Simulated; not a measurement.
Run report: Be₃₂S₃₁ (charge +2), geometry relaxation (part 1 of 2)

- system: Be₃₂S₃₁ (defect cell, 63 atoms in the cell, total charge +2)
- method: DFT, PBEsol, PAW, plane waves

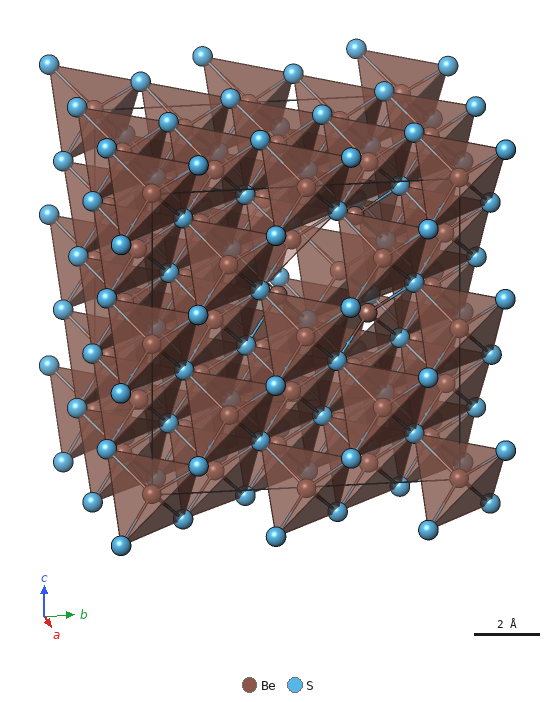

*The starting structure (polyhedral view of the cell of the calculation, seen slightly off an axis; polyhedra are completed across the faces of the cell).*

Summary:

```csv
quantity,value
outcome,converged
electrons treated,248
free energy,−30402.2865 eV
Fermi energy,6.282 eV
largest force (length of the vector) at the end,0.003 eV/Å
hardware,"8 threads of Intel Xeon, 18 GiB of memory available, shared host"
wall time,16 s (CPU time 1.7 min)
peak memory,1.4 GiB
```

The k-point mesh is coarse for a cell of this size, so the results may not be converged.

The input:
```yaml
crystal:
  lattice:
    - [9.675994, 0.000000, 0.000000]
    - [0.000000, 9.675994, 0.000000]
    - [0.000000, 0.000000, 9.675994]
  atoms:
    - { symbol: Be, position: [0.000616, 0.997771, 0.003141] }
    - { symbol: Be, position: [0.998950, 0.998349, 0.501445] }
    - { symbol: Be, position: [0.003151, 0.500719, 0.997160] }
    - { symbol: Be, position: [0.999046, 0.498811, 0.499955] }
    - { symbol: Be, position: [0.499554, 0.997435, 0.000212] }
    - { symbol: Be, position: [0.502728, 0.002419, 0.501107] }
    - { symbol: Be, position: [0.500583, 0.500425, 0.000779] }
    - { symbol: Be, position: [0.500229, 0.501982, 0.499118] }
    - { symbol: Be, position: [0.250061, 0.244144, 0.997819] }
    - { symbol: Be, position: [0.251348, 0.248265, 0.499050] }
    - { symbol: Be, position: [0.251426, 0.750480, 0.996410] }
    - { symbol: Be, position: [0.248996, 0.750345, 0.497574] }
    - { symbol: Be, position: [0.754464, 0.249365, 0.999975] }
    - { symbol: Be, position: [0.750645, 0.246867, 0.501154] }
    - { symbol: Be, position: [0.746296, 0.751157, 0.997171] }
    - { symbol: Be, position: [0.750406, 0.747648, 0.496991] }
    - { symbol: Be, position: [0.250172, 0.997520, 0.252104] }
    - { symbol: Be, position: [0.248519, 0.999497, 0.748963] }
    - { symbol: Be, position: [0.251200, 0.497391, 0.253484] }
    - { symbol: Be, position: [0.252136, 0.501902, 0.750345] }
    - { symbol: Be, position: [0.747205, 0.002653, 0.248103] }
    - { symbol: Be, position: [0.750072, 0.997527, 0.749235] }
    - { symbol: Be, position: [0.748227, 0.499622, 0.249674] }
    - { symbol: Be, position: [0.749307, 0.500424, 0.752950] }
    - { symbol: Be, position: [0.998224, 0.249832, 0.251990] }
    - { symbol: Be, position: [0.997894, 0.247928, 0.751823] }
    - { symbol: Be, position: [0.999065, 0.749117, 0.251451] }
    - { symbol: Be, position: [0.999433, 0.749962, 0.748287] }
    - { symbol: Be, position: [0.497300, 0.250953, 0.249476] }
    - { symbol: Be, position: [0.503237, 0.249501, 0.752406] }
    - { symbol: Be, position: [0.502001, 0.746624, 0.247718] }
    - { symbol: Be, position: [0.499661, 0.752601, 0.749583] }
    - { symbol: S, position: [0.125387, 0.126466, 0.123505] }
    - { symbol: S, position: [0.123916, 0.125241, 0.626135] }
    - { symbol: S, position: [0.124121, 0.623701, 0.123574] }
    - { symbol: S, position: [0.120728, 0.622407, 0.624090] }
    - { symbol: S, position: [0.623290, 0.123376, 0.127551] }
    - { symbol: S, position: [0.623385, 0.125282, 0.627530] }
    - { symbol: S, position: [0.623865, 0.623540, 0.126777] }
    - { symbol: S, position: [0.373592, 0.371998, 0.124097] }
    - { symbol: S, position: [0.376469, 0.374551, 0.625249] }
    - { symbol: S, position: [0.377980, 0.872054, 0.122565] }
    - { symbol: S, position: [0.372748, 0.877283, 0.624996] }
    - { symbol: S, position: [0.875830, 0.374823, 0.125303] }
    - { symbol: S, position: [0.874206, 0.373861, 0.626203] }
    - { symbol: S, position: [0.873000, 0.875995, 0.123255] }
    - { symbol: S, position: [0.875673, 0.875587, 0.625364] }
    - { symbol: S, position: [0.374755, 0.128992, 0.375242] }
    - { symbol: S, position: [0.373273, 0.128904, 0.875161] }
    - { symbol: S, position: [0.374639, 0.622407, 0.375368] }
    - { symbol: S, position: [0.372550, 0.623511, 0.873169] }
    - { symbol: S, position: [0.869567, 0.128002, 0.371546] }
    - { symbol: S, position: [0.871286, 0.123910, 0.877626] }
    - { symbol: S, position: [0.878020, 0.623757, 0.379454] }
    - { symbol: S, position: [0.875816, 0.626003, 0.877238] }
    - { symbol: S, position: [0.123748, 0.377742, 0.377987] }
    - { symbol: S, position: [0.125365, 0.378657, 0.876585] }
    - { symbol: S, position: [0.123371, 0.874422, 0.378660] }
    - { symbol: S, position: [0.125545, 0.874403, 0.872759] }
    - { symbol: S, position: [0.624838, 0.375273, 0.373076] }
    - { symbol: S, position: [0.624463, 0.372977, 0.873777] }
    - { symbol: S, position: [0.626166, 0.875476, 0.372696] }
    - { symbol: S, position: [0.624176, 0.876123, 0.877891] }
  symmetry: { detect: false }
kpoints:
  mp_grid: { grid: [1, 1, 1], shift: [0.25, 0.25, 0.25] }
hamiltonian:
  xc: pbesol
total_charge: 2
scf:
  occupations: { method: fermi_dirac, width: 0.01 }
relax:
  f_tol: 0.03
  max_steps: 80
  escape_saddle: false
  adjacent_minimum: "off"
output:
  forces: true
  eigenvalues: true
  populations: true
  charged_corrections: { epsilon: 7.1 }
```

Launch command:
```bash
dft run in.yaml --threads 8 --pin off --max-ram 17100MiB --runs-dir r --events-out ev --progress --plain
```

Output:
```
Pseudopotentials: kind: paw
Functional definition: PBEsol
  exchange = pbesol_x
  correlation = pbesol_c
Crystal: 63 atoms, lattice volume = 905.914 Å³
Basis set: ecut = 420 eV, 17773 PW (Γ), exchange–correlation on 144×144×144 points (8 copies of the dense FFT grid, shifted against one another)
Bands: 187, of which v1, the nominal top of the filled ones, is band 124 counted from 1 (123 counted from 0)
Symmetry: 1 space group operations
k-points: 1
Non-local potential: Be, projectors of the file, l = 0: 2, l = 1: 2, l = 2: 1
Non-local potential: S, projectors of the file, l = 0: 2, l = 1: 2, l = 2: 2
PAW form: soft (Blöchl's): semilocal exchange-correlation on the pseudo side does not see the compensation charge
PAW frozen core: Be, regenerated for the run's functional, and the local potential with it (the file was generated under x = pbe(κ = 0.804, μ = 0.2195149727645171), c = pbe(β = 0.06672455060314922))
PAW frozen core: S, regenerated for the run's functional, and the local potential with it (the file was generated under x = pbe(κ = 0.804, μ = 0.2195149727645171), c = pbe(β = 0.06672455060314922))
PAW one-centre angular grid: Be, 110 points (default); XC on 64 Gauss nodes
PAW one-centre angular grid: S, 110 points (default); XC on 64 Gauss nodes
Initial density: superposition of atomic densities (neutral atoms scaled as one to the charged cell's electrons: chi_scale 0, normalization atom), corrected by the library's trained network
Initial wavefunctions: pseudopotential atomic-orbital guess
Functional: x = pbesol(κ = 0.804, μ = 0.12345679012345678), c = pbesol(β = 0.046)
SCF iter   1: F=—  HF=-30400.348284 eV  |F-HF|=—  |Δ(HF+E_count)|=         —  Δρ=6.35e-3  dr2=3.08e0  ethr=1.77e-3  ⟨swp⟩=7.0  Hψ=955  notcnv=0  defer=48
preconditioner: auto → Resta (q_TF=auto, 2.198 Å⁻¹)  ε∞=4.1  [insulator: Δε(μ)=1.315 eV  Ē_g=10.955 eV  σ=0.010 eV  W_gap=1.00  n_scr=170 (ndim 8)  ℏωp=19.4 eV  f_vac=0.000  D(μ)=0.00/eV (n_scr^D=0)  ε∞_Penn≈4.1]
SCF iter   2: F=—  HF=-30399.743077 eV  |F-HF|=—  |Δ(HF+E_count)|=   6.05e-1  Δρ=3.72e-3  dr2=5.75e-1  ethr=1.24e-3  ⟨swp⟩=3.0  Hψ=227  notcnv=0  defer=56
SCF iter   3: F=—  HF=-30399.597525 eV  |F-HF|=—  |Δ(HF+E_count)|=   1.46e-1  Δρ=1.31e-3  dr2=4.05e-2  ethr=2.32e-4  ⟨swp⟩=3.0  Hψ=171  notcnv=0  defer=56
SCF iter   4: F=—  HF=-30399.590614 eV  |F-HF|=—  |Δ(HF+E_count)|=   6.91e-3  Δρ=2.86e-4  dr2=1.29e-3  ethr=1.63e-5  ⟨swp⟩=3.0  Hψ=233  notcnv=0  defer=56
SCF iter   5: F=—  HF=-30399.590384 eV  |F-HF|=—  |Δ(HF+E_count)|=   2.30e-4  Δρ=7.09e-5  dr2=6.80e-5  ethr=5.22e-7  ⟨swp⟩=2.0  Hψ=281  notcnv=0  defer=56
SCF iter   6: F=-30399.590390 eV  HF=-30399.590389 eV  |F-HF|=5.99e-7  |Δ(HF+E_count)|=   5.05e-6  Δρ=2.02e-5  dr2=4.13e-6  ethr=9.07e-9  ⟨swp⟩=16.0  Hψ=1288  notcnv=0
SCF 1 converged in 6 iterations: F = -30399.590390 eV  dr2 = 4.13e-6
  greatest PAW one-centre occupation: 0.847 electrons in one spin orbital (limit 2), on the S atom at site 53 (counted from 0), in its partial waves of l = 0
relax step   1: F+E_penalty+E_count = -30399.59038974 eV  Δ(F+E_penalty+E_count) = +0.000e0 eV  max|allowed force component| = 1.544e0 eV/Å  Δτ_max = 0.0000 Å  (6 SCF iters, dr2 threshold 2.25e-5 eV, accepted)
Initial density: handed on by an earlier stage of this run
Initial wavefunctions: those handed on with the density
iter 1 solved again at ethr=8.30e-5 eV; its pass at ethr=3.10e-3 eV (dr2=2.06e-1 eV) is discarded
SCF iter   1: F=—  HF=-30401.321531 eV  |F-HF|=—  |Δ(HF+E_count)|=         —  Δρ=4.37e-3  dr2=1.88e-1  ethr=8.30e-5  ⟨swp⟩=2.0  Hψ=769  notcnv=0  defer=56
preconditioner: auto → Resta (q_TF=auto, 2.198 Å⁻¹)  ε∞=4.1  [insulator: Δε(μ)=1.611 eV  Ē_g=10.955 eV  σ=0.010 eV  W_gap=1.00  n_scr=170 (ndim 8)  ℏωp=19.4 eV  f_vac=0.005  D(μ)=0.00/eV (n_scr^D=0)  ε∞_Penn≈4.1]
SCF iter   2: F=—  HF=-30401.308655 eV  |F-HF|=—  |Δ(HF+E_count)|=   1.29e-2  Δρ=2.22e-3  dr2=3.49e-2  ethr=7.58e-5  ⟨swp⟩=3.0  Hψ=231  notcnv=0  defer=56
SCF iter   3: F=—  HF=-30401.315746 eV  |F-HF|=—  |Δ(HF+E_count)|=   7.09e-3  Δρ=4.26e-4  dr2=1.62e-3  ethr=1.41e-5  ⟨swp⟩=3.0  Hψ=291  notcnv=0  defer=56
SCF iter   4: F=—  HF=-30401.316817 eV  |F-HF|=—  |Δ(HF+E_count)|=   1.07e-3  Δρ=8.62e-5  dr2=2.37e-4  ethr=6.55e-7  ⟨swp⟩=2.0  Hψ=231  notcnv=0  defer=56
SCF iter   5: F=-30401.316913 eV  HF=-30401.316905 eV  |F-HF|=8.20e-6  |Δ(HF+E_count)|=   8.81e-5  Δρ=3.06e-5  dr2=2.40e-5  ethr=4.03e-8  ⟨swp⟩=11.0  Hψ=1110  notcnv=0
SCF 2 converged in 5 iterations: F = -30401.316913 eV  dr2 = 2.40e-5
  greatest PAW one-centre occupation: 0.846 electrons in one spin orbital (limit 2), on the S atom at site 53 (counted from 0), in its partial waves of l = 0
relax step   2: F+E_penalty+E_count = -30401.31691311 eV  Δ(F+E_penalty+E_count) = -1.727e0 eV  max|allowed force component| = 9.234e-1 eV/Å  Δτ_max = 0.1948 Å  (5 SCF iters, dr2 threshold 1.00e-4 eV, accepted)
SCF iter   1: F=—  HF=-30402.175242 eV  |F-HF|=—  |Δ(HF+E_count)|=         —  Δρ=4.81e-3  dr2=2.64e-1  ethr=7.36e-4  ⟨swp⟩=5.0  Hψ=640  notcnv=0  defer=56
preconditioner: auto → Resta (q_TF=auto, 2.198 Å⁻¹)  ε∞=4.1  [insulator: Δε(μ)=2.550 eV  Ē_g=11.003 eV  σ=0.010 eV  W_gap=1.00  n_scr=170 (ndim 8)  ℏωp=19.4 eV  f_vac=0.012  D(μ)=0.00/eV (n_scr^D=0)  ε∞_Penn≈4.1]
SCF iter   2: F=—  HF=-30402.148972 eV  |F-HF|=—  |Δ(HF+E_count)|=   2.63e-2  Δρ=2.45e-3  dr2=5.16e-2  ethr=1.07e-4  ⟨swp⟩=2.0  Hψ=223  notcnv=0  defer=56
SCF iter   3: F=—  HF=-30402.163863 eV  |F-HF|=—  |Δ(HF+E_count)|=   1.49e-2  Δρ=5.20e-4  dr2=4.25e-3  ethr=2.08e-5  ⟨swp⟩=3.0  Hψ=238  notcnv=0  defer=56
SCF iter   4: F=—  HF=-30402.168355 eV  |F-HF|=—  |Δ(HF+E_count)|=   4.49e-3  Δρ=1.55e-4  dr2=7.57e-4  ethr=1.71e-6  ⟨swp⟩=3.0  Hψ=235  notcnv=0  defer=56
relax step   3: F+E_penalty+E_count = -30402.17003440 eV  Δ(F+E_penalty+E_count) = -8.531e-1 eV  max|allowed force component| = 2.700e-1 eV/Å  Δτ_max = 0.1992 Å  (7 SCF iters, dr2 threshold 5.33e-5 eV, accepted)
preconditioner: auto → Resta (q_TF=auto, 2.198 Å⁻¹)  ε∞=4.1  [insulator: Δε(μ)=2.896 eV  Ē_g=11.022 eV  σ=0.010 eV  W_gap=1.00  n_scr=170 (ndim 8)  ℏωp=19.4 eV  f_vac=0.014  D(μ)=0.00/eV (n_scr^D=0)  ε∞_Penn≈4.1]
SCF iter   4: F=—  HF=-30402.279954 eV  |F-HF|=—  |Δ(HF+E_count)|=   1.93e-3  Δρ=9.59e-5  dr2=3.68e-4  ethr=1.05e-6  ⟨swp⟩=3.0  Hψ=225  notcnv=0  defer=57
SCF iter   5: F=—  HF=-30402.280608 eV  |F-HF|=—  |Δ(HF+E_count)|=   6.55e-4  Δρ=3.42e-5  dr2=2.63e-5  ethr=1.48e-7  ⟨swp⟩=3.0  Hψ=259  notcnv=0  defer=57
SCF iter   6: F=-30402.280714 eV  HF=-30402.280702 eV  |F-HF|=1.18e-5  |Δ(HF+E_count)|=   9.39e-5  Δρ=1.06e-5  dr2=1.67e-6  ethr=2.51e-9  ⟨swp⟩=15.0  Hψ=1078  notcnv=0
SCF 4 converged in 6 iterations: F = -30402.280714 eV  dr2 = 1.67e-6
  greatest PAW one-centre occupation: 0.846 electrons in one spin orbital (limit 2), on the S atom at site 61 (counted from 0), in its partial waves of l = 0
relax step   4: F+E_penalty+E_count = -30402.28071400 eV  Δ(F+E_penalty+E_count) = -1.107e-1 eV  max|allowed force component| = 7.413e-2 eV/Å  Δτ_max = 0.1477 Å  (6 SCF iters, dr2 threshold 6.23e-6 eV, accepted)
SCF iter   1: F=—  HF=-30402.287303 eV  |F-HF|=—  |Δ(HF+E_count)|=         —  Δρ=6.30e-4  dr2=6.73e-3  ethr=1.25e-5  ⟨swp⟩=4.0  Hψ=362  notcnv=0  defer=57
preconditioner: auto → Resta (q_TF=auto, 2.198 Å⁻¹)  ε∞=4.1  [insulator: Δε(μ)=2.825 eV  Ē_g=11.015 eV  σ=0.010 eV  W_gap=1.00  n_scr=170 (ndim 8)  ℏωp=19.4 eV  f_vac=0.011  D(μ)=0.00/eV (n_scr^D=0)  ε∞_Penn≈4.1]
SCF iter   2: F=—  HF=-30402.285880 eV  |F-HF|=—  |Δ(HF+E_count)|=   1.42e-3  Δρ=2.93e-4  dr2=9.45e-4  ethr=2.71e-6  ⟨swp⟩=3.0  Hψ=288  notcnv=0  defer=57
SCF iter   3: F=—  HF=-30402.285732 eV  |F-HF|=—  |Δ(HF+E_count)|=   1.48e-4  Δρ=7.06e-5  dr2=6.35e-5  ethr=3.81e-7  ⟨swp⟩=2.0  Hψ=223  notcnv=0  defer=57
SCF iter   4: F=—  HF=-30402.285494 eV  |F-HF|=—  |Δ(HF+E_count)|=   2.38e-4  Δρ=1.25e-5  dr2=4.84e-6  ethr=2.56e-8  ⟨swp⟩=2.0  Hψ=195  notcnv=0  defer=57
SCF iter   5: F=—  HF=-30402.285496 eV  |F-HF|=—  |Δ(HF+E_count)|=   2.54e-6  Δρ=5.41e-6  dr2=7.52e-7  ethr=1.95e-9  ⟨swp⟩=2.0  Hψ=220  notcnv=0  defer=57
SCF iter   6: F=-30402.285497 eV  HF=-30402.285497 eV  |F-HF|=2.33e-7  |Δ(HF+E_count)|=   9.64e-7  Δρ=1.75e-6  dr2=7.34e-8  ethr=4.03e-11  ⟨swp⟩=10.0  Hψ=1030  notcnv=0
SCF 5 converged in 6 iterations: F = -30402.285497 eV  dr2 = 7.34e-8
  greatest PAW one-centre occupation: 0.846 electrons in one spin orbital (limit 2), on the S atom at site 60 (counted from 0), in its partial waves of l = 0
relax step   5: F+E_penalty+E_count = -30402.28549749 eV  Δ(F+E_penalty+E_count) = -4.783e-3 eV  max|allowed force component| = 3.861e-2 eV/Å  Δτ_max = 0.0125 Å  (6 SCF iters, accepted)
SCF iter   1: F=—  HF=-30402.286849 eV  |F-HF|=—  |Δ(HF+E_count)|=         —  Δρ=1.59e-4  dr2=3.11e-4  ethr=1.92e-6  ⟨swp⟩=3.0  Hψ=359  notcnv=0  defer=57
preconditioner: auto → Resta (q_TF=auto, 2.198 Å⁻¹)  ε∞=4.1  [insulator: Δε(μ)=2.832 eV  Ē_g=11.014 eV  σ=0.010 eV  W_gap=1.00  n_scr=170 (ndim 8)  ℏωp=19.4 eV  f_vac=0.011  D(μ)=0.00/eV (n_scr^D=0)  ε∞_Penn≈4.1]
SCF iter   2: F=—  HF=-30402.286789 eV  |F-HF|=—  |Δ(HF+E_count)|=   6.07e-5  Δρ=8.05e-5  dr2=5.75e-5  ethr=1.26e-7  ⟨swp⟩=2.0  Hψ=287  notcnv=0  defer=57
SCF iter   3: F=—  HF=-30402.286492 eV  |F-HF|=—  |Δ(HF+E_count)|=   2.96e-4  Δρ=1.73e-5  dr2=2.94e-6  ethr=2.32e-8  ⟨swp⟩=2.0  Hψ=223  notcnv=0  defer=57
SCF iter   4: F=—  HF=-30402.286492 eV  |F-HF|=—  |Δ(HF+E_count)|=   1.01e-8  Δρ=2.82e-6  dr2=1.62e-7  ethr=1.18e-9  ⟨swp⟩=2.0  Hψ=201  notcnv=0  defer=57
SCF iter   5: F=-30402.286492 eV  HF=-30402.286492 eV  |F-HF|=8.72e-9  |Δ(HF+E_count)|=   5.15e-8  Δρ=1.02e-6  dr2=1.33e-8  ethr=4.03e-11  ⟨swp⟩=10.0  Hψ=873  notcnv=0
SCF 6 converged in 5 iterations: F = -30402.286492 eV  dr2 = 1.33e-8
  greatest PAW one-centre occupation: 0.846 electrons in one spin orbital (limit 2), on the S atom at site 44 (counted from 0), in its partial waves of l = 0
relax step   6: F+E_penalty+E_count = -30402.28649241 eV  Δ(F+E_penalty+E_count) = -9.949e-4 eV  max|allowed force component| = 2.907e-3 eV/Å  Δτ_max = 0.0040 Å  (5 SCF iters, accepted)
```

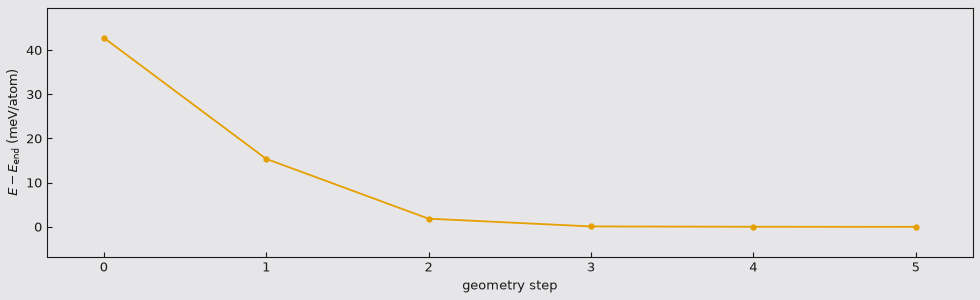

*Progress of the relaxation, step by step (the first geometry is step 0 here and step 1 in the log).*

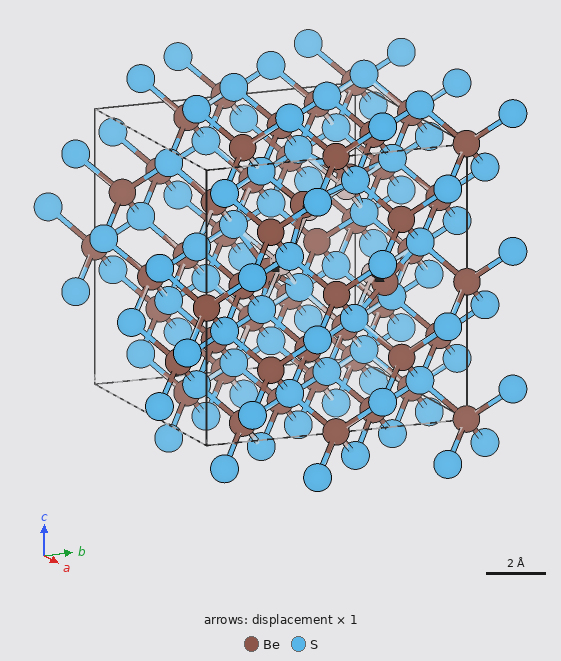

*Start (faint) and end (solid) with the displacements as black arrows, at true length (ball-and-stick view of the cell of the calculation (origin shifted), with bonded neighbours outside it, seen slightly off an axis).*

The largest move is that of Be8, 0.53 Å. By element the largest moves are Be 0.53 Å, S 0.07 Å. The lattice vectors keep their values. Distances before and after: Be16–S47 2.132 → 2.010 Å, Be32–S51 2.122 → 2.006 Å, Be24–S45 2.113 → 2.006 Å, Be8–S41 2.108 → 2.004 Å. Among the angles that change: Be16–S62–Be21 110.9° → 94.8°, Be8–S50–Be19 109.9° → 94.5°, Be16–S54–Be27 108.9° → 94.8°. After 5 geometry steps the energy has fallen by 42.8 meV per atom. The largest force component goes from 1.5 to 0.0029 eV/Å. (Atoms are counted from 1 in the order of the input.)
